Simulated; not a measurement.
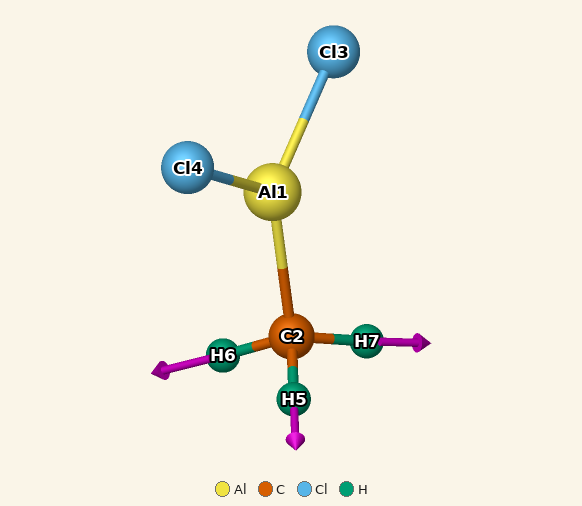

The arrows show one normal mode. Harmonic vibrations computed with RKS PBE0-D4/def2-TZVP at a stationary point of the same level.

What kind of motion is it?

Answer. Mostly in-phase stretching of 3 C–H bonds.

At what wavenumber does it lie?

Answer. 3049 cm⁻¹; it is mode 13 of 15 counted from the lowest.

Cost: a run of the PBE0-D4/def2-TZVP vibrational analysis behind this (7 atoms in its input) took 23 s (wall time) on 8 threads of Intel Xeon Platinum 8488C. The host was shared with other jobs. The program was a development build.
